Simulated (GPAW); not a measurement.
## Al(110): dipole along the normal against field, fitted and tested on a withheld row

System: Al(110), 9 Al in the cell. Cell as run: a = 4.050, b = 2.864, c = 27.455 Å, angles 90.0, 90.0, 90.0°, 9 atoms. From the study “Screening of a field by a 9-layer slab of Al(110)”.

Method: GPAW, PAW setups; slab in vacuum, relaxation; induced dipole against applied field (GPAW 26.7.0). Settings shared by all rows: cutoff 400 eV. The in-plane lattice was kept as typed, which isn't the functional's own and leaves some strain; spin-orbit coupling and temperature are left out.

Computed values, one withheld:

| field (V/Å) | dipole along the normal (e·Å) |
| --- | --- |
| -0.2 | -0.1870 |
| -0.1 | -0.0934 |
| -0.05 | -0.0466 |
| 0 | 0.0001 |
| 0.05 | 0.0470 |
| 0.1 | 0.0938 |
| 0.2 | 0.1875 |
| 0.3 | ? |

Q: What dipole along the normal should the row at field = 0.3 V/Å hold? Fit a suitable law to the other rows.

**Law.** In a weak field the induced dipole is proportional to the field, so the points should lie on a straight line whose intercept is the permanent dipole. In symbols, p = c0 + c1 F, with dipole along the normal in e·Å.

**Fit.** Least squares on 7 rows: the means are -3.9651e-18 for F and 2.0000e-4 for the value; the sums about the means are Sxx = 0.105 and Sxy = 0.0983. So c1 = Sxy/Sxx = 0.93619 and c0 = 2.0000e-4 − c1 × (-3.9651e-18) = 2.0000e-4.

| field (V/Å) | computed | fit | computed − fit |
| --- | --- | --- | --- |
| -0.2 | -0.1870 | -0.18704 | 0.00004 |
| -0.1 | -0.0934 | -0.09342 | 0.00002 |
| -0.05 | -0.0466 | -0.04661 | 0.00001 |
| 0 | 0.0001 | 0.00020 | -0.00010 |
| 0.05 | 0.0470 | 0.04701 | -0.00001 |
| 0.1 | 0.0938 | 0.09382 | -0.00002 |
| 0.2 | 0.1875 | 0.18744 | 0.00006 |

The slope, 0.936 e Å²/V, is the response of the cell; times 14.40 eV Å it is a polarisability volume α of 13.5 Å³. Over the cell's area of 11.6 Å², 4πα/A = 14.6 Å, which in a slab model is d (1 − 1/ε).

**Prediction.** At field = 0.3 V/Å the law predicts 0.28106 e·Å. The computed value is 0.2812 e·Å, 0.00014 above the prediction (0.1 % of it). The row lies beyond the fitted rows, so this is an extrapolation. The miss is 3 times the rms residual of the fit, 0.00005.

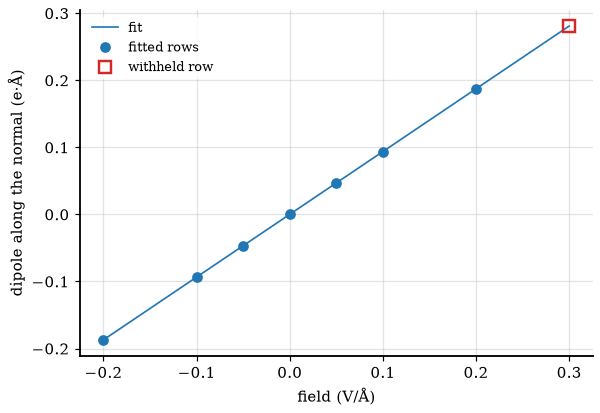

The rows, the fitted law and the withheld row.

Wall times in the study that this comes from, which may hold more runs than are used here (GPAW, whole script, PBE, Al, 9 atoms, k-mesh 8×11, cutoff 400 eV): 8 runs, 79 s to 2.1 min each, on 1 thread of AMD EPYC 7R13 (Zen 3), shared host.

[Hosts, paths, dates, database ids (printed as entryN), source tags and the programs' standing remarks are cut or masked in the printed files.]
